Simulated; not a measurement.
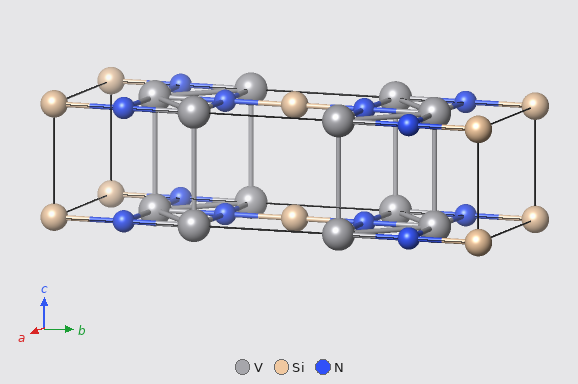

Ball-and-stick representation of a periodic structure, projected slightly off an axis. Thin lines show the conventional unit cell, with boundary atoms drawn in all their periodic places. Cell: a = 3.90 Å, b = 11.15 Å, c = 2.81 Å, α = 90.00°, β = 90.00°, γ = 90.00°.

The structure comes from a random cell made by a generator, so it need not be a real form of the compound. Earlier steps of the study may have refined or changed the cell and positions. A calculation with the program used it as input.

**Explain the picture.**

Formula: V₂SiN₂. Space group Cmmm (No. 65), lattice base-centred orthorhombic. One cell contains 4 V, 2 Si, 4 N, 10 atoms in all.

The numbers come from an electronic-structure code, DFT PBE, scalar-relativistic, plane waves, PAW, using a basis cut at 420 eV, k-points about 0.17 Å⁻¹ apart, Gaussian smearing of 0.1 eV, no spin polarisation.

**What does the calculation say: metal or gapped?**

A metal: bands cross the Fermi level.

**List the Bader charges.**

V +1.20 e; Si +1.00 e; N -1.70 e.

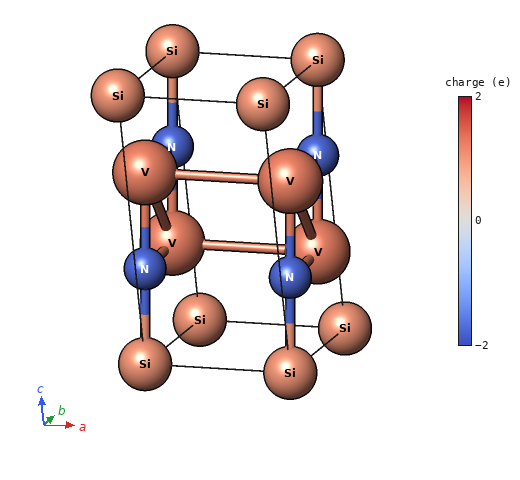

The atoms coloured by those charges. The run's cell of 5 atoms is drawn in a reduced setting, so axes and origin can differ from the first picture.

**Do the forces and the stress vanish for this geometry?**

Yes. All forces vanish to within 0.01 eV/Å. The pressure is 0.0 GPa, close to zero.

The PBE single point behind this (5 atoms in its input) needed 97 s on one thread of Intel Xeon Platinum 8375C (Ice Lake), with a peak memory of 0.76 GiB. Command: `dft run input.yaml --threads 1 --pin off --max-ram 2560MiB --backend cpu --events-out ev --progress --plain --runs-dir out`. The host was shared, so the time is rough. The program was a development build.
